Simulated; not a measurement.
# What a change does: single-point calculation on CW

System: CW, charge +1, multiplicity 2.
Method of run 1: UKS r2SCAN-D4/def2-TZVPP.

The geometry comes from this level: PBE0-D4/def2-TZVPP. Text and figures count atoms from 1; the logs count them from 0 in places.

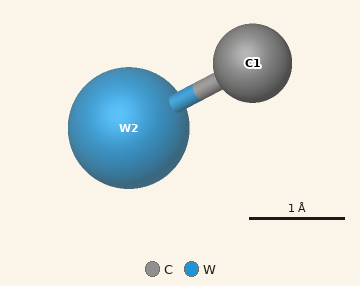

The structure as given in the input (ball-and-stick view, seen at an oblique angle; atoms are numbered from 1 in the order of the input). Sticks mark near contacts. Bond lengths as drawn: C–W 1.70 Å.

**The input, run 1**
```yaml
crystal:
  periodic: [false, false, false]
  atoms:
    - { symbol: C, position_ang: [0.0, 0.0, 0.09936079] }
    - { symbol: W, position_ang: [0.0, 0.0, 1.79535921] }
magnetization:
  spin_polarized: true
  initial_magnetization: 1
total_charge: 1
basis:
  gaussian: { orbitals: def2-TZVPP }
hamiltonian:
  xc: r2scan
  dispersion: d4
```

Command:
```bash
dft run input.yaml --threads 2 --pin off --max-ram 5120MiB --backend cpu --events-out ev --progress --plain --runs-dir out
```

Hardware: 2 threads of Arm Neoverse N1, 112 GiB of memory available, shared host.

**Output (run 1)**
```
Engine: dft, aarch64-unknown-linux-gnu
Functional definition: r2SCAN
  parameter k0 = 0.174
  parameter k1 = 0.065
  parameter a1 = 4.9479
  exchange = r2scan_x(k0 = k0, k1 = k1, a1 = a1)
  correlation = r2scan_c
515 factors; their error is unknown
mean field evaluation 1: about -2819.3934 eV, gradient 8.3e1 eV
mean field evaluation 2: about -2671.3832 eV, gradient 1.4e2 eV
mean field evaluation 4: about -2847.4382 eV, gradient 1.6e1 eV
mean field evaluation 8: about -2848.8123 eV, gradient 7.1e-1 eV
mean field evaluation 16: about -2848.8272 eV, gradient 1.1e-2 eV
mean field evaluation 32: about -2798.1344 eV, gradient 9.6e1 eV
mean field evaluation 64: about -2848.8272 eV, gradient 1.2e-4 eV
mean field evaluation 96: about -2848.8271 eV, gradient 1.7e-5 eV
mean field evaluation 128: about -2848.6926 eV, gradient 1.9e0 eV
mean field evaluation 160: about -2848.8272 eV, gradient 1.8e-3 eV
mean field evaluation 192: about -2848.8271 eV, gradient 4.4e-6 eV
mean field evaluation 224: about -2848.3590 eV, gradient 1.9e0 eV
mean field -2848.82718259 eV, -104.6924679557 hartree, gradient 5.8e-6 eV, S^2 1.598937; 14 other end points of the search recorded, 0 dependent functions left out
reference -2848.82719654 eV, -104.6924684685 hartree; 10, 9 occupied and 77, 78 virtual orbitals, 515 factors
Total energy: -2848.83215696 eV, -104.6926507604 hartree
```

For run 2 the input was changed thus:
```diff
-  initial_magnetization: 1
+  initial_magnetization: 3
```

Predict how the results change.

With the same method and basis, run 2 lies 5.9 kcal/mol higher.

**Output (run 2)**
```
Engine: dft, aarch64-unknown-linux-gnu
Functional definition: r2SCAN
  parameter k0 = 0.174
  parameter k1 = 0.065
  parameter a1 = 4.9479
  exchange = r2scan_x(k0 = k0, k1 = k1, a1 = a1)
  correlation = r2scan_c
515 factors; their error is unknown
mean field evaluation 1: about -2834.1898 eV, gradient 5.7e1 eV
mean field evaluation 2: about -2729.3021 eV, gradient 1.3e2 eV
mean field evaluation 4: about -2839.9679 eV, gradient 4.1e1 eV
mean field evaluation 8: about -2848.5697 eV, gradient 1.4e-1 eV
mean field evaluation 16: about -2848.5690 eV, gradient 2.9e-4 eV
mean field evaluation 32: about -2848.5729 eV, gradient 3.8e-5 eV
mean field evaluation 64: about -2848.5728 eV, gradient 2.7e-2 eV
mean field evaluation 96: about -2848.3746 eV, gradient 1.5e0 eV
mean field -2848.57288377 eV, -104.6831226464 hartree, gradient 3.0e-6 eV, S^2 3.769665; 10 other end points of the search recorded, 0 dependent functions left out
reference -2848.57289885 eV, -104.6831232009 hartree; 11, 8 occupied and 76, 79 virtual orbitals, 515 factors
Total energy: -2848.57785927 eV, -104.6833054928 hartree
```

**The two runs side by side**

| quantity | run 1 | run 2 |
| --- | --- | --- |
| outcome | converged | converged |
| total energy (hartree) | −104.692651 | −104.683305 |
| ⟨S²⟩ | 1.599 | 3.770 |
| basis functions | 87 | 87 |
| wall time (shared host) | 44 s | 33 s |

For run 1: ⟨S²⟩ is 1.60 against 0.75 for a pure state: the solution is spin-contaminated.
